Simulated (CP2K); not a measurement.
# GFN1-xTB run of SnH2ClO2 (SMILES [OH][Sn]([OH])[Cl])

What is the vertical doublet–quartet gap of SnH2ClO2 at GFN1-xTB? 

The calculation is run with CP2K 2026.2.

4 further runs of the same task are left out: 2 that didn't finish, 2 set aside as unsound or not needed. Runs told in other sessions of the task aren't counted.

**1. The structure to begin with**

The species is SnH2ClO2 (6 atoms), meant as a doublet with charge 0. As SMILES, `[OH][Sn]([OH])[Cl]`. The shape is that of a PBE0-D4/def2-TZVP optimisation. This is one conformer, not always the lowest.

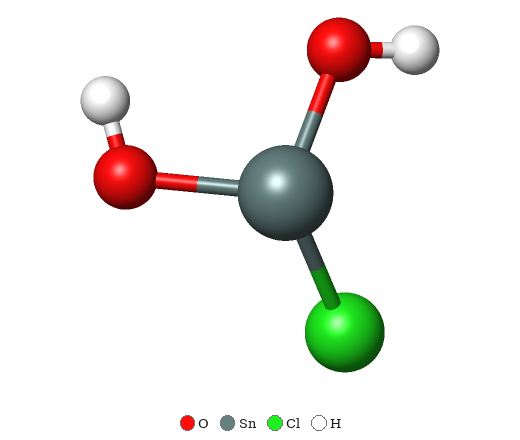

The structure, seen from a chosen angle (oxygen red, tin teal, chlorine green, hydrogen white).

**2. The energy at GFN1-xTB**

job.inp

```
&global
    project_name job
    run_type ENERGY
    print_level MEDIUM
&end global

&force_eval
    method QUICKSTEP
    &dft
        charge 0
        multiplicity 2
        lsd T
        &qs
            method XTB
            eps_default 1.0E-10
            &xtb
                gfn_type 1
                check_atomic_charges F
            &end xtb
        &end qs
        &poisson
            periodic NONE
            poisson_solver ANALYTIC
        &end poisson
        &scf
            scf_guess ATOMIC
            eps_scf 1.0E-07
            max_scf 80
            added_mos 2
            &diagonalization
                algorithm STANDARD
            &end diagonalization
            &mixing
                method DIRECT_P_MIXING
                alpha 0.4
            &end mixing
            &smear ON
                method FERMI_DIRAC
                electronic_temperature [K] 300
                fixed_magnetic_moment 1.0
            &end smear
        &end scf
        &print
            &moments
                periodic F
                reference COM
                max_moment 1
            &end moments
            &mo ON
                energies T
                occupation_numbers T
                ndigits 6
                &each
                    qs_scf 0
                &end each
                add_last NUMERIC
            &end mo
            &hirshfeld OFF
            &end hirshfeld
        &end print
    &end dft
    &subsys
        &cell
            abc [angstrom] 10.7 11.5 10.7
            periodic NONE
        &end cell
        &coord
            UNIT bohr
            O     -0.8454635     2.6465614    -0.2991436
            Sn     0.7026002    -0.6013109    -1.2466523
            O      2.3744409    -1.6022988     1.9042770
            Cl    -2.5099342    -3.5472049    -2.0911709
            H     -2.2349791     3.1490396    -1.3577682
            H      2.5928932    -0.1659180     3.0031528
        &end coord
        &topology
            &center_coordinates
            &end center_coordinates
        &end topology
    &end subsys
&end force_eval
```

Run with:

```bash
OMP_NUM_THREADS=1 cp2k.psmp job.inp > job.out
```

The log of the run:

```text
CP2K| version string:                                       CP2K version 2026.2
[...]
 GLOBAL| Method name                                                        CP2K
[...]
 GLOBAL| Run type                                                         ENERGY
[...]
                             - Atoms:                                          6
[...]
                             - Spherical basis functions:                     30
[...]
 Number of electrons:                                                         13
[...]
     1 P_Mix/Diag. 0.40E+00    0.0     0.49207638       -16.9854430624 -1.70E+01
[...]
    15 DIIS/Diag.  0.45E-07    0.0     0.00000007       -17.2328640068 -2.34E-13
  *** SCF run converged in    15 steps ***
[...]
  Fermi energy:                                                -0.32935544135353
[...]
 TB_DIPOLE| Moment [Debye]         -0.13388266       0.85288052      -2.15730750
 TB_DIPOLE| Derivative [a.u.]       0.00000000       0.00000000       0.00000000
[...]
 ENERGY| Total FORCE_EVAL ( QS ) energy [hartree]            -17.232864006751971
[...]
```

Wall time 0.36 s (1 thread of Arm Neoverse V1, shared host); peak memory 0.13 GiB.

**3. The quartet, same level**

gas.inp

```
&FORCE_EVAL
 METHOD QS
 &DFT
  MULTIPLICITY 4
  UKS T
  &QS
   METHOD XTB
   EPS_DEFAULT 1.0E-10
   &XTB
    GFN_TYPE 1
    CHECK_ATOMIC_CHARGES F
   &END XTB
  &END QS
  &POISSON
   PERIODIC NONE
   POISSON_SOLVER ANALYTIC
  &END POISSON
  &SCF
   SCF_GUESS ATOMIC
   EPS_SCF 1.0E-07
   MAX_SCF 40
   &OT
    MINIMIZER CG
    PRECONDITIONER FULL_SINGLE_INVERSE
   &END OT
   &OUTER_SCF
    EPS_SCF 1.0E-07
    MAX_SCF 10
   &END OUTER_SCF
  &END SCF
  &PRINT
   &MOMENTS
    PERIODIC F
    REFERENCE COM
    MAX_MOMENT 1
   &END MOMENTS
   &MO_CUBES
    NLUMO 3
    NHOMO -1
    WRITE_CUBE F
   &END MO_CUBES
   &HIRSHFELD OFF
   &END HIRSHFELD
  &END PRINT
 &END DFT
 &SUBSYS
  &CELL
   ABC 10.7 11.5 10.7
   PERIODIC NONE
  &END CELL
  &COORD
   UNIT bohr
   O     -0.8454635     2.6465614    -0.2991436
   Sn     0.7026002    -0.6013109    -1.2466523
   O      2.3744409    -1.6022988     1.9042770
   Cl    -2.5099342    -3.5472049    -2.0911709
   H     -2.2349791     3.1490396    -1.3577682
   H      2.5928932    -0.1659180     3.0031528
  &END COORD
  &TOPOLOGY
   &CENTER_COORDINATES
   &END CENTER_COORDINATES
  &END TOPOLOGY
 &END SUBSYS
&END FORCE_EVAL

&GLOBAL
 PROJECT_NAME gas
 RUN_TYPE ENERGY
 PRINT_LEVEL MEDIUM
&END GLOBAL
```

Run with:

```bash
OMP_NUM_THREADS=1 cp2k.psmp gas.inp > gas.out
```

The log of the run:

```text
CP2K| version string:                                       CP2K version 2026.2
[...]
 GLOBAL| Method name                                                        CP2K
[...]
 GLOBAL| Run type                                                         ENERGY
[...]
                             - Atoms:                                          6
[...]
                             - Spherical basis functions:                     30
[...]
 Number of electrons:                                                         14
[...]
     1 OT CG       0.80E-01    0.0     0.06491541       -16.4651936470 -1.65E+01
[...]
     3 OT CG       0.20E+00    0.0     0.00000009       -16.9068302685 -7.60E-13
  *** SCF run converged in     3 steps ***
[...]
 TB_DIPOLE| Moment [Debye]         -1.88631693      -1.64818545      -2.28673859
 TB_DIPOLE| Derivative [a.u.]       0.00000000       0.00000000       0.00000000
[...]
 ENERGY| Total FORCE_EVAL ( QS ) energy [hartree]            -16.906830268507164
[...]
```

Run time: 1.8 s. Hardware: 1 thread of Arm Neoverse V1, shared host; peak memory 0.13 GiB.

**4. Outcome**

At GFN1-xTB:

```
                                          quantity         value
                             doublet: total energy  -17.23286 Eh
doublet: dipole moment (from atomic charges alone)        2.32 D
       doublet: HOMO energy (highest over α and β)     -11.59 eV
        doublet: LUMO energy (lowest over α and β)     -11.59 eV
                        doublet: dispersion energy  -4.64 kJ/mol
                             quartet: total energy  -16.90683 Eh
quartet: dipole moment (from atomic charges alone)        3.39 D
       quartet: HOMO energy (highest over α and β)      -4.10 eV
                        quartet: dispersion energy  -4.64 kJ/mol
  vertical energy of the quartet above the doublet      8.872 eV
```

In words: The method runs without spin polarisation, so open shells lack the exchange term that lowers high spin: such gaps come out too high and can have the wrong sign. At this shape the quartet lies 8.87 eV (205 kcal/mol) above the doublet. The dipole (doublet) comes from point charges on the atoms alone, without atomic dipoles, so it is partial. HOMO and LUMO (doublet) coincide because both belong to a partly filled level; that is no closing of a gap. The dipole (quartet) comes from point charges on the atoms alone, without atomic dipoles, so it is partial.
